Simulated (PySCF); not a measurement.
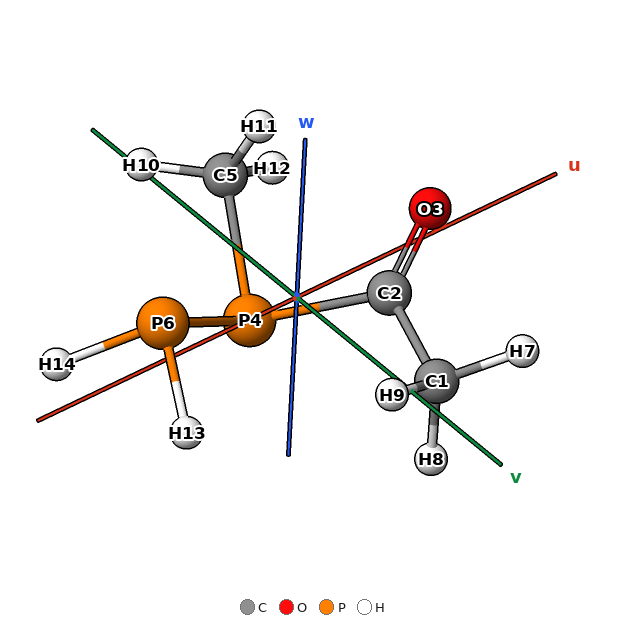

The lines u, v and w are the principal axes of the static dipole polarisability. Geometry: a distorted geometry made from a computed GFN2-xTB structure, not a minimum. Method: ωB97X-D/def2-SVPD (PySCF 2.14.0).

**Along which axis is the molecule most polarisable, and along which least?**

Most along u, least along w.

**Give the three principal values.**

u 112.4, v 98.9, w 79.7 bohr³; mean 97.0, anisotropy 28.5 bohr³.

The TDDFT wB97X-D/def2-SVPD run behind this (14 atoms in its input) took 84 s on one thread (processor not recorded).
